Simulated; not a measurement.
# Barriers and T(E) in SiC/NbC, part 4 of 5

Is SiC/NbC a contact for electrons or for holes? The semiconductor is SiC zinc blende(111), undoped, with its far face capped by hydrogen, and the metal is NbC rock salt(111), with SiC wurtzite(0001) between them (whole bilayers). After relaxation the nearest pair at the metal is C–Si at 1.86 Å, along the normal. The common net has a side of 3.097 Å, which strains the semiconductor by +0.0 %, the layer between by +0.2 % and the metal by -2.7 %, against typed lattice constants near PBE's. The first steps treat the bulk crystals alone.

PBE DFT, plane waves, PAW files (the session's first sound run).

So far. Step 4 (Relaxation): The largest force component on a free atom ends at 0.018 eV/Å. The work functions of the outer faces are 3.38 and 6.87 eV. Step 5 (The contact's transmission, atomic planes in the …): The semiconductor's channels close between -0.65 and +0.80 eV. In the worse lead the potential repeats within 55 meV, which the program flags as too much for a lead, so the metal lead, which has this step, is on the short side.

### Step 6. T(E) from the semiconductor into the metal, atomic planes in the barrier 16, gap between the electrodes 22.2 Å

Level of this step: PBE DFT, plane waves, PAW files; ballistic transmission by layer matching between semi-infinite leads.

System of this step: SiC/NbC. The cell holds 44 atoms: 22 C, 15 Si, 6 Nb and 1 H. Its edges and angles: a = 3.097 Å, b = 3.097 Å, c = 68.798 Å, α = 90.0°, β = 90.0°, γ = 120.0°. Regions: left electrode, 14 atoms (7 C and 7 Si); barrier, 16 atoms (8 C and 8 Si); right electrode, 13 atoms (7 C and 6 Nb). Vacuum lies along c.

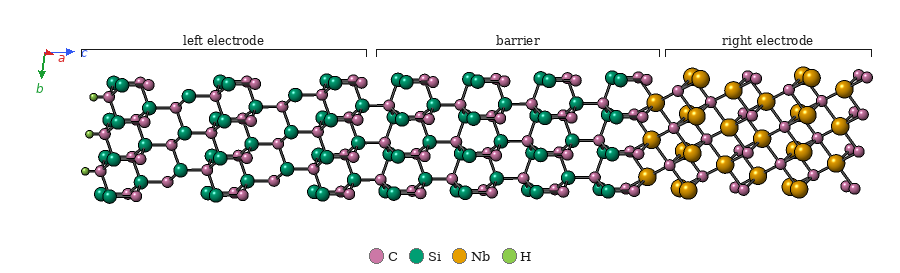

The cell of this step (carbon pink, silicon teal, niobium orange, hydrogen green). Bonds to atoms that aren't drawn are left out. 1×3×1 cells are drawn. Some periodic images of atoms are drawn too.

A thicker layer between them.

The input, input.yaml:

```yaml
crystal:
  lattice:
    - [3.097, 0.0, 0.0]
    - [-1.5485, 2.6820806755, 0.0]
    - [0.0, 0.0, 68.7977988436]
  atoms:
    - { symbol: C, position: [0.66666667, 0.33333333, 0.1177363249] }
    - { symbol: Si, position: [0.0, 0.0, 0.1269242546] }
    - { symbol: C, position: [0.0, 0.0, 0.1544914606] }
    - { symbol: Si, position: [0.33333333, 0.66666667, 0.1636793903] }
    - { symbol: C, position: [0.33333333, 0.66666667, 0.1912465963] }
    - { symbol: Si, position: [0.66666667, 0.33333333, 0.2004345259] }
    - { symbol: C, position: [0.66666667, 0.33333333, 0.228001732] }
    - { symbol: Si, position: [0.0, 0.0, 0.2371896616] }
    - { symbol: C, position: [0.0, 0.0, 0.2647568677] }
    - { symbol: Si, position: [0.33333333, 0.66666667, 0.2739447973] }
    - { symbol: C, position: [0.33333333, 0.66666667, 0.3015120033] }
    - { symbol: Si, position: [0.66666667, 0.33333333, 0.310699933] }
    - { symbol: C, position: [0.66666667, 0.33333333, 0.3382726295] }
    - { symbol: Si, position: [0.0, 0.0, 0.3474693809] }
    - { symbol: C, position: [0.0, 0.0, 0.3750474954] }
    - { symbol: Si, position: [0.33333333, 0.66666667, 0.3843174493] }
    - { symbol: C, position: [0.33333333, 0.66666667, 0.4119722674] }
    - { symbol: Si, position: [0.0, 0.0, 0.4212342532] }
    - { symbol: C, position: [0.0, 0.0, 0.4488869067] }
    - { symbol: Si, position: [0.33333333, 0.66666667, 0.4581889239] }
    - { symbol: C, position: [0.33333333, 0.66666667, 0.4858800366] }
    - { symbol: Si, position: [0.0, 0.0, 0.4951420224] }
    - { symbol: C, position: [0.0, 0.0, 0.5227946759] }
    - { symbol: Si, position: [0.33333333, 0.66666667, 0.532096693] }
    - { symbol: C, position: [0.33333333, 0.66666667, 0.5597878057] }
    - { symbol: Si, position: [0.0, 0.0, 0.5690497915] }
    - { symbol: C, position: [0.0, 0.0, 0.596702445] }
    - { symbol: Si, position: [0.33333333, 0.66666667, 0.6060044622] }
    - { symbol: C, position: [0.33333333, 0.66666667, 0.6336955748] }
    - { symbol: Si, position: [0.0, 0.0, 0.6430405331] }
    - { symbol: C, position: [0.0, 0.0, 0.6701417728] }
    - { symbol: Nb, position: [0.33333333, 0.66666667, 0.6880763786] }
    - { symbol: C, position: [0.66666667, 0.33333333, 0.7068373373] }
    - { symbol: Nb, position: [0.0, 0.0, 0.7259788595] }
    - { symbol: C, position: [0.33333333, 0.66666667, 0.7451203816] }
    - { symbol: Nb, position: [0.66666667, 0.33333333, 0.7642619037] }
    - { symbol: C, position: [0.0, 0.0, 0.7834034259] }
    - { symbol: Nb, position: [0.33333333, 0.66666667, 0.802544948] }
    - { symbol: C, position: [0.66666667, 0.33333333, 0.8216864701] }
    - { symbol: Nb, position: [0.0, 0.0, 0.8408279923] }
    - { symbol: C, position: [0.33333333, 0.66666667, 0.8599695144] }
    - { symbol: Nb, position: [0.66666667, 0.33333333, 0.8791110366] }
    - { symbol: C, position: [0.0, 0.0, 0.8982525587] }
    - { symbol: H, position: [0.66666667, 0.33333333, 0.1017474413] }
kpoints:
  mp_grid: { grid: [12, 12, 1] }
scf:
  occupations: { method: fermi_dirac, width: 0.1 }
  max_iter: 150
hamiltonian:
  xc: pbe
efield:
  axis: 3
  dipole_correction: true
output:
  transmission:
    kmesh: [18, 18]
    e_range: [-2.5, 2.5]
    de: 0.05
    leads: [[5, 7], [36, 38]]
  dos: { projected: true, e_range: [-6, 5], de: 0.05 }
  write_potential: true
  write_density: true
  volumetric_format: npy
```

The run is started by

```sh
> dft run input.yaml --threads 4 --pin off --max-ram 16384MiB --backend cpu --events-out ev --progress --plain --runs-dir out
```

Numbers of over 12 decimals in the logs are rounded to 6 here.

The program printed:

```text
[...]
Crystal: 44 atoms, lattice volume = 571.462 Å³
Basis set: ecut = 420 eV, 11101 PW (Γ)
Bands: 158, of which v1, the nominal top of the filled ones, is band 114 counted from 1 (113 counted from 0)
Symmetry: 6 space group operations
[...]
k-points: 19 of 144 (time reversal used)
[...]
SCF iter   1: F=—  HF=-42395.306893 eV  |F-HF|=—  |Δ(HF+E_count)|=         —  Δρ=7.19e-3  dr2=7.21e0  ethr=1.77e-3  p=-0.179 e·Å  D=-5.68e-2 V/Å  ΔV_dip=3.91 eV  dr2_dipole=3.54e-2  V_vac-E_F(+/−)=6.37/2.41 eV  ⟨swp⟩=8.4  Hψ=16148  notcnv=0  defer=189
[...]
SCF iter  25: F=-42395.121357 eV  HF=-42395.121357 eV  |F-HF|=3.14e-8  |Δ(HF+E_count)|=   3.02e-8  Δρ=1.87e-6  dr2=3.90e-8  ethr=4.41e-11  p=-0.155 e·Å  D=-4.90e-2 V/Å  ΔV_dip=3.37 eV  dr2_dipole=1.12e-8  V_vac-E_F(+/−)=6.53/3.16 eV  ⟨swp⟩=21.0  Hψ=13005  notcnv=0
[...]
SCF 1 converged in 25 iterations: F = -42395.121357 eV  dr2 = 3.90e-8
[...]
transmission: 245 of 2442 steps passed
transmission: 489 of 2442 steps passed
[...]
transmission: 2442 of 2442 steps passed
[...]
SCF converged after 25 iterations
Free energy (F): -42395.121357 eV
[...]
Internal energy: -42394.921803 eV  (E = F + TS)
E sigma→0 (E₀):  -42395.021580 eV
Entropy (-TS):   -0.199554 eV (-4.535 meV/atom)
Fermi energy:    9.090225 eV
Dipole field:    D = -0.048903 V/Å  (p = -0.154440 e·Å, saw-weighted, corrected)
Work function:   Φ+ = 6.5234 eV (in doubt: plateau slope 1.9e-2 eV/Å)   Φ− = 3.1604 eV
[...]
--- Band table (eV; the first three rows and the last of 19) ---
  k-point 0: bands = [... 110 lower, 8.8325, 8.8325, 8.8591, 8.8591, 9.1988, 9.5199, 9.5199, 9.6304, ... 40 higher]
  k-point 1: bands = [... 110 lower, 8.5273, 8.6388, 8.9088, 9.0875, 9.4244, 9.6376, 9.6622, 9.9065, ... 40 higher]
  k-point 2: bands = [... 110 lower, 8.3391, 8.4384, 8.5578, 8.8864, 9.1164, 9.5673, 9.6961, 10.0116, ... 40 higher]
  k-point 18: bands = [... 110 lower, 8.3126, 8.3138, 10.1678, 10.1898, 10.1980, 10.5985, 10.6693, 10.8718, ... 40 higher]
--- Transmission ---
  basis      : 73 plane waves across, 66 finite elements along
  points     : 37, standing for a mesh of 18 x 18
[...]
channels       : 0.000000e0 a spin
[...]
slowest decay  : 0.1483 /Å at (0.5000, 0.0000)
[...]
channels       : 1.092593e0 a spin
[...]
slowest decay  : 0.1245 /Å at (0.3333, 0.2778)
  junction   : crystal 0 to crystal 1, 19.48 to 52.71 Å
    transmission   : 0.000000e0 a spin
[...]
```

The job ended after 3.5 min (4 threads of Arm Neoverse V2, shared host; peak memory 3.2 GiB).

This step gave:

* free energy: -42395.1214 eV
* Fermi energy: 9.090 eV
* potential step in the lower lead: 1.1 meV
* potential step in the upper lead: 54.5 meV

One spin. Table of transmission, zone mean by energy, zero at the Fermi level:

| energy (eV) | transmission, zone mean |
| --- | --- |
| -2.5000 | 0.206 |
| -2.2500 | 0.109 |
| -2.0000 | 0.0531 |
| -1.7500 | 0.112 |
| -1.5500 | 0.0818 |
| -1.5000 | 0.0678 |
| -1.3500 | 0.0779 |
| -1.2500 | 0.0458 |
| -1.0000 | 0 |
| -0.7500 | 0 |
| -0.5000 | 0 |
| -0.2500 | 0 |
| 0.0000 | 0 |
| 0.2500 | 0 |
| 0.5000 | 3.1e-8 |
| 0.7500 | 8.9e-8 |
| 1.0000 | 4.2e-7 |
| 1.2500 | 9.8e-7 |
| 1.5000 | 2.9e-6 |
| 1.7500 | 8.6e-6 |
| 2.0000 | 3.6e-5 |
| 2.2500 | 3.9e-4 |
| 2.5000 | 0.00583 |

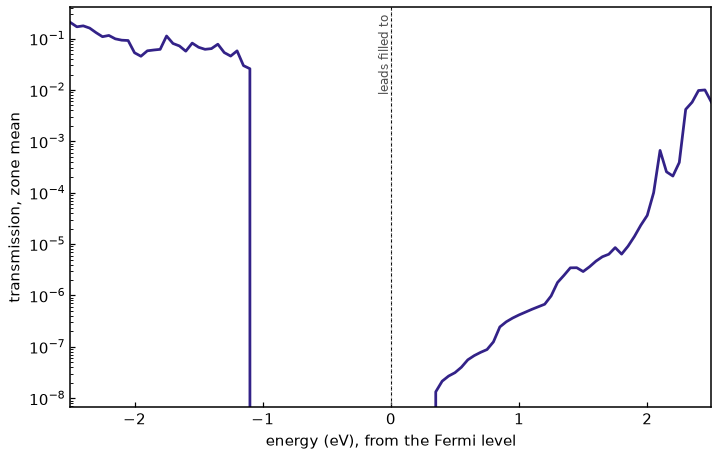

Transmission, zone mean against energy.

One spin. The open channels, zone mean by energy, zero at the Fermi level:

| energy (eV) | lower lead | upper lead |
| --- | --- | --- |
| -2.5000 | 1.45 | 0.704 |
| -2.2500 | 1.30 | 0.426 |
| -2.0000 | 0.972 | 0.352 |
| -1.7500 | 0.620 | 0.389 |
| -1.5000 | 0.435 | 0.441 |
| -1.2500 | 0.157 | 0.562 |
| -1.0000 | 0 | 0.75 |
| -0.7500 | 0 | 0.917 |
| -0.5000 | 0 | 0.966 |
| -0.2500 | 0 | 1.15 |
| 0.0000 | 0 | 1.09 |
| 0.2500 | 0 | 1.31 |
| 0.5000 | 0.0278 | 1.40 |
| 0.7500 | 0.0648 | 1.47 |
| 1.0000 | 0.139 | 1.73 |
| 1.2500 | 0.213 | 1.71 |
| 1.5000 | 0.306 | 1.49 |
| 1.7500 | 0.343 | 1.90 |
| 2.0000 | 0.472 | 2.16 |
| 2.2500 | 0.528 | 1.74 |
| 2.5000 | 0.602 | 1.5 |

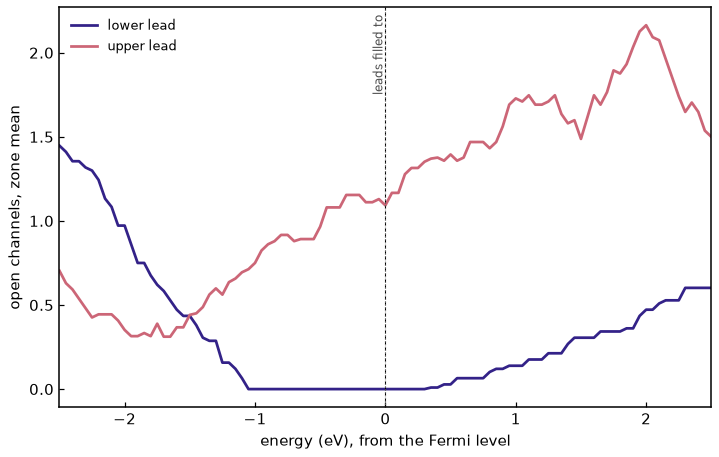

Open channels, zone mean against energy.

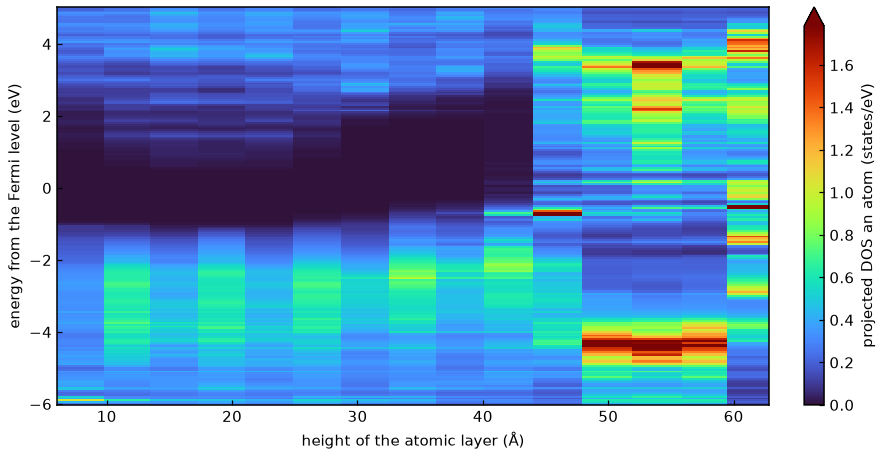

Projected DOS an atom over height of the atomic layer and energy from the Fermi level. Layers: H C Si C Si C Si C Si C Si C Si C Si C Si C Si C Si C Si C Si C Si C Si C Si C Nb C Nb C Nb C Nb C Nb C Nb C; projections on atoms miss part of the total, and the computed bands can run out at the top of the range; a column is the mean of 3 neighbouring layers, the last of those left over.

The semiconductor's channels close between -1.10 and +0.35 eV. In the worse lead the potential repeats within 54 meV, which the program flags as too much for a lead, so the metal lead, which has this step, is on the short side. At one or more of this run's solves the program warned of density in the dipole ramp over its bound, where dipole, forces and levels can be off.

[end of part 4 of 5]

[Logs are printed without paths, hosts, clocks, repeated set-up lines and the standing remarks that a program may print on its own settings, such as how far it seeks lower states.]

[Hosts, paths, dates, database ids (printed as entryN), source tags and the programs' standing remarks are cut or masked in the printed files.]
